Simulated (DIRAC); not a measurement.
# HF/cc-pVDZ run of [GeF3]+

Aim: the energy difference between two shapes of [GeF3]+ at HF/cc-pVDZ, from 2 runs. 

The results are computed with DIRAC 26.1 (patched).

16 further runs of the same task are left out: 16 set aside as unsound or not needed.

## (1) The system as given

The species is [GeF3]+ (4 atoms), meant as a singlet with charge +1. The shape was relaxed beforehand at HF/X2C-SO.

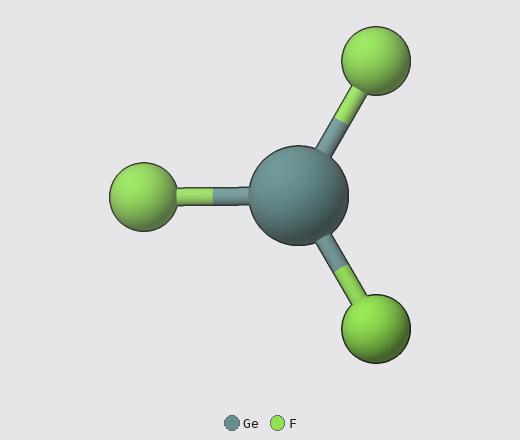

The structure, seen from a chosen angle (germanium teal, fluorine green).

## (2) A single-point energy at HF/cc-pVDZ

Contents of mol.xyz:

```xyz
4
geometry
Ge      0.00000000      0.00000000      0.00000000
F       0.00000000      1.63640152      0.00000000
F      -1.41716500     -0.81820076      0.00000000
F       1.41716500     -0.81820076      0.00000000
```

Contents of run.inp:

```
# Kramers-restricted calculation
**DIRAC
.WAVE FUNCTION
.PROPERTIES
**HAMILTONIAN
.NONREL
**INTEGRALS
.NUCMOD
 1
**WAVE FUNCTION
.SCF
**PROPERTIES
.DIPOLE
**MOLECULE
*BASIS
.DEFAULT
cc-pVDZ
*CHARGE
.CHARGE
 1
*END OF INPUT
```

The run is started by

```sh
$ pam --inp=run.inp --mol=mol.xyz --noarch --mw=163 --aw=368
```

Output, shortened:

```text
[...]
   for large components
[...]
 Ordinary (field-free non-relativistic) Hamiltonian integrals not calculated.
[...]
Full group is:  D(3h)
Represented as: C2v
[...]
   Total charge of atoms =  59
[...]
 * Number of fermion irreps: 1
[...]
It.    1    -1053.463287153      0.00D+00  0.00D+00  0.00D+00               0.11527799s   Atom. scrpot
[...]
It.   12    -2373.364927220     -6.37D-12 -5.96D-08  7.16D-08   DIIS   9    0.27500000s   LL
[...]
* Convergence after   12 iterations.
[...]
                                   TOTAL ENERGY
                                   ------------
   Charge of molecule : 1
   Electronic energy                        :    -2698.1328183843589
   Other contributions to the total energy
   Nuclear repulsion energy                 :      324.7678911647899
[...]
   Total energy                             :    -2373.3649272195689
[...]
  * Closed shell, f = 1.0000
-405.7617398767791  ( 2)    -52.6578877909654  ( 2)    -46.7461787812894  ( 2)    -26.6277206708301  ( 2)    -26.6277089023604  ( 2)
  -7.6860896760033  ( 2)     -5.6606919255239  ( 2)     -2.1446710551781  ( 2)     -2.1445117801477  ( 2)     -1.9126582628027  ( 2)
  -1.8859156613168  ( 2)     -1.1022692464426  ( 2)     -1.0133443890471  ( 2)     -0.9525666551250  ( 2)
  * Virtual eigenvalues, f = 0.0000
[...]
  * Closed shell, f = 1.0000
 -46.7461787811361  ( 2)    -26.6277206874833  ( 2)     -5.6606919304419  ( 2)     -2.1446710817514  ( 2)     -1.8859156941167  ( 2)
  -1.0133443788289  ( 2)     -0.9525666604894  ( 2)     -0.9494525710853  ( 2)
  * Virtual eigenvalues, f = 0.0000
  -0.0285019594069  ( 2)      0.2490391447269  ( 2)      0.6413827384433  ( 2)      1.1976632642385  ( 2)      1.3192708189578  ( 2)
[...]
  * Closed shell, f = 1.0000
 -46.7501838211771  ( 2)     -5.6657620116954  ( 2)     -2.1307749156183  ( 2)     -0.9909626925954  ( 2)     -0.9574650705640  ( 2)
  * Virtual eigenvalues, f = 0.0000
  -0.2161188069402  ( 2)      0.1437645076592  ( 2)      0.3092326466002  ( 2)      1.2601912404954  ( 2)      1.3121131348984  ( 2)
   3.6510787718293  ( 2)      3.6682962721146  ( 2)      3.7402018436748  ( 2)
[...]
  * Closed shell, f = 1.0000
  -2.1307749200301  ( 2)     -0.9574651059948  ( 2)
  * Virtual eigenvalues, f = 0.0000
   0.3092326583542  ( 2)      1.2601912108234  ( 2)      3.6510787947669  ( 2)      3.6587907177130  ( 2)      3.7402018027079  ( 2)
[...]
* HOMO - LUMO gap:
    E(LUMO) :    -0.24878645 au (symmetry A1 )
  - E(HOMO) :    -0.94945257 au (symmetry B2 )
  ------------------------------------------
    gap     :     0.70066612 au
[...]
* Dipole moment:
          Electronic               Nuclear                  Total
          contribution             contribution             contribution
----------------------------------------------------------------------------
x         0.00000000 Debye         0.00000000 Debye         0.00000000 Debye
y        -0.00000003 Debye         0.00000000 Debye        -0.00000003 Debye
z         0.00000000 Debye         0.00000000 Debye         0.00000000 Debye
----------------------------------------------------------------------------
[...]
```

It took 3.6 s on 1 thread of Arm Neoverse V1, shared host; peak memory 0.073 GiB.

## (3) The distorted shape

Contents of mol.xyz:

```xyz
4
geometry
Ge        0.002547       -0.004332        0.008503
F         0.026310        1.678451        0.008598
F        -1.476894       -0.833066        0.014489
F         1.465084       -0.840058       -0.028515
```

Contents of calc.inp:

```
**DIRAC
.TITLE
 F3Ge HF
.WAVE FUNCTION
.PROPERTIES
**HAMILTONIAN
.NONREL
**INTEGRALS
.NUCMOD
 1
**WAVE FUNCTION
.SCF
**PROPERTIES
.DIPOLE
**MOLECULE
*BASIS
.DEFAULT
cc-pVDZ
*CHARGE
.CHARGE
 1
*SYMMETRY
.NOSYM
**END OF INPUT
```

The run is started by

```sh
$ pam --inp=calc.inp --mol=mol.xyz --noarch --mw=163 --aw=368
```

Output, shortened:

```text
[...]
   for large components
[...]
 Ordinary (field-free non-relativistic) Hamiltonian integrals not calculated.
[...]
   Total charge of atoms =  59
[...]
 * Number of fermion irreps: 1
[...]
It.    1    -1061.936145446      0.00D+00  0.00D+00  0.00D+00               0.17926800s   Atom. scrpot
[...]
It.   14    -2373.362677488      7.28D-12 -3.22D-08  5.91D-08   DIIS   9    0.76100000s   LL
[...]
* Convergence after   14 iterations.
[...]
                                   TOTAL ENERGY
                                   ------------
   Charge of molecule : 1
   Electronic energy                        :    -2688.2350639830347
   Other contributions to the total energy
   Nuclear repulsion energy                 :      314.8723864946977
[...]
   Total energy                             :    -2373.3626774883369
[...]
  * Closed shell, f = 1.0000
-405.7760734482981  ( 2)    -52.6702197781857  ( 2)    -46.7626106463148  ( 2)    -46.7588625220377  ( 2)    -46.7588263961812  ( 2)
 -26.6257692093105  ( 2)    -26.6250981565600  ( 2)    -26.6250394763923  ( 2)     -7.6928328831644  ( 2)     -5.6729798513708  ( 2)
  -5.6667646172825  ( 2)     -5.6665385365323  ( 2)     -2.1473109606009  ( 2)     -2.1449885662238  ( 2)     -2.1437124915776  ( 2)
  -2.1369871650613  ( 2)     -2.1367802091151  ( 2)     -1.8969132366357  ( 2)     -1.8755954447666  ( 2)     -1.8745740242491  ( 2)
[...]
* HOMO - LUMO gap:
    E(LUMO) :    -0.26995565 au (symmetry A  )
  - E(HOMO) :    -0.94109754 au (symmetry A  )
  ------------------------------------------
    gap     :     0.67114189 au
[...]
* Dipole moment:
          Electronic               Nuclear                  Total
          contribution             contribution             contribution
----------------------------------------------------------------------------
x        -1.02341877 Debye         1.01829861 Debye        -0.00512015 Debye
y         0.37042053 Debye        -0.43555941 Debye        -0.06513888 Debye
z        -0.97131059 Debye         1.07228663 Debye         0.10097604 Debye
----------------------------------------------------------------------------
[...]
```

It took 11 s on 1 thread of Arm Neoverse V1, shared host; peak memory 0.073 GiB.

## (4) What came out

At HF/cc-pVDZ:

| quantity | value |
| --- | --- |
| first shape: total energy | -2373.36493 Eh |
| first shape: HOMO energy | -25.84 eV |
| first shape: LUMO energy | -6.77 eV |
| first shape: HOMO–LUMO gap | 19.07 eV |
| distorted shape: total energy | -2373.36268 Eh |
| distorted shape: HOMO energy | -25.61 eV |
| distorted shape: LUMO energy | -7.35 eV |
| distorted shape: HOMO–LUMO gap | 18.26 eV |
| energy change with the atoms displaced | 0.061 eV |

In words: With the atoms displaced the energy rises by 0.06 eV (1.4 kcal/mol). The first shape isn't relaxed at this level, so the change isn't measured from a minimum.
